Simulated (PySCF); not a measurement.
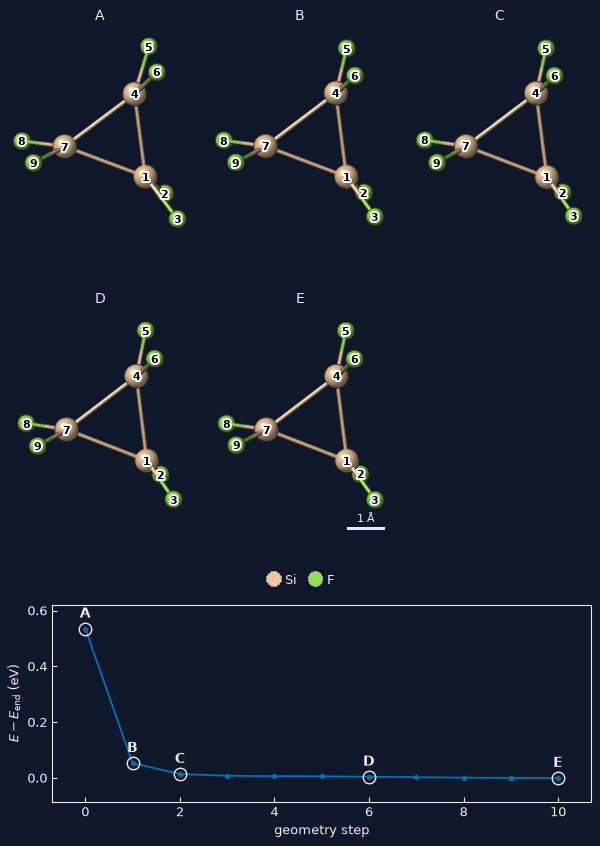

Frames of a relaxation of Si3F6, marked on the history of the run. Style: ball-and-stick. Shown at a tilt.

The start comes from GFN1-xTB. Its atoms were then displaced at random by about 0.03 Å.

Level of theory: PBE0-D3(BJ)/def2-SVP geometry optimisation, gas phase in PySCF. 

**Describe the path.**

After 10 geometry steps the energy has fallen by 0.535 eV. The largest move after the best rigid fit is that of F2, 0.14 Å. Largest moves by element: F 0.14 Å, Si 0.07 Å. Near-neighbour distances that change, for instance: Si1–F3 1.730 → 1.614 Å, Si4–F6 1.698 → 1.615 Å, Si7–F9 1.665 → 1.614 Å, Si4–F5 1.661 → 1.614 Å. Among the angles between lasting bonds that change: F2–Si1–F3 98.2° → 107.3°, F5–Si4–F6 99.1° → 107.5°, F2–Si1–Si7 126.1° → 118.3°. From step 0 to 1: F6 moves most (0.11 Å), energy −0.482 eV. From step 1 to 2: F3 moves most (0.04 Å), energy −0.039 eV. From step 2 to 6: F2 moves most (0.06 Å), energy −0.010 eV. From step 6 to 10: F atoms move most (0.05 Å), energy −0.004 eV.

The PBE0-D3(BJ)/def2-SVP geometry optimisation behind this (9 atoms in its input) took 4.5 min (wall time) on one thread of Intel Xeon at 2.5 GHz, with a peak memory of 0.54 GiB. The host was shared, so the time is rough.
